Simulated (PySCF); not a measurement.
```json
{"atom": "F", "x (Å)": "-2.4122", "y (Å)": "1.3393", "z (Å)": "-0.2425"}
{"atom": "C", "x (Å)": "-1.6644", "y (Å)": "0.3135", "z (Å)": "0.2156"}
{"atom": "F", "x (Å)": "-2.4189", "y (Å)": "-0.7992", "z (Å)": "0.0761"}
{"atom": "C", "x (Å)": "-0.3538", "y (Å)": "0.1749", "z (Å)": "-0.5972"}
{"atom": "C", "x (Å)": "0.3981", "y (Å)": "-1.0684", "z (Å)": "-0.2493"}
{"atom": "C", "x (Å)": "1.6019", "y (Å)": "-0.6713", "z (Å)": "0.2907"}
{"atom": "C", "x (Å)": "1.6457", "y (Å)": "0.7058", "z (Å)": "0.2744"}
{"atom": "O", "x (Å)": "0.5141", "y (Å)": "1.2430", "z (Å)": "-0.2598"}
{"atom": "H", "x (Å)": "-1.4717", "y (Å)": "0.4747", "z (Å)": "1.2864"}
{"atom": "H", "x (Å)": "-0.6317", "y (Å)": "0.2540", "z (Å)": "-1.6606"}
{"atom": "H", "x (Å)": "0.0099", "y (Å)": "-2.0532", "z (Å)": "-0.3953"}
{"atom": "H", "x (Å)": "2.3804", "y (Å)": "-1.3116", "z (Å)": "0.6543"}
{"atom": "H", "x (Å)": "2.3983", "y (Å)": "1.3992", "z (Å)": "0.5894"}
```

Geometry: GFN2-xTB.

All numbers below come from UKS B3LYP, pcH-1 on C F H O, non-relativistic, mean-field spin-orbit, GIAO in PySCF.

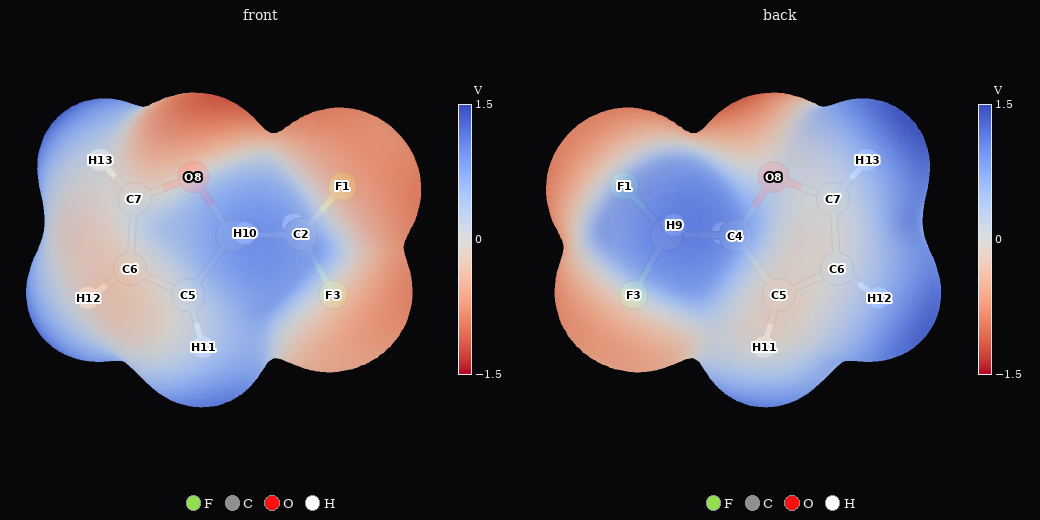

C5H5F2O (doublet). The molecular electrostatic potential painted on the density surface at 0.002 e/bohr³, seen from the front and from behind; red is negative and blue positive.

> Describe the electrostatic potential map.

The most negative region (about −1.1 V) lies over O8, the most positive (about +1.4 V) over H13. O8 is a likely acceptor of a hydrogen bond.

Time and hardware: the PySCF run behind this (13 atoms in its input) took 52 s on one thread of Arm Neoverse V1, with a peak memory of 0.95 GiB. The host was shared with other jobs.
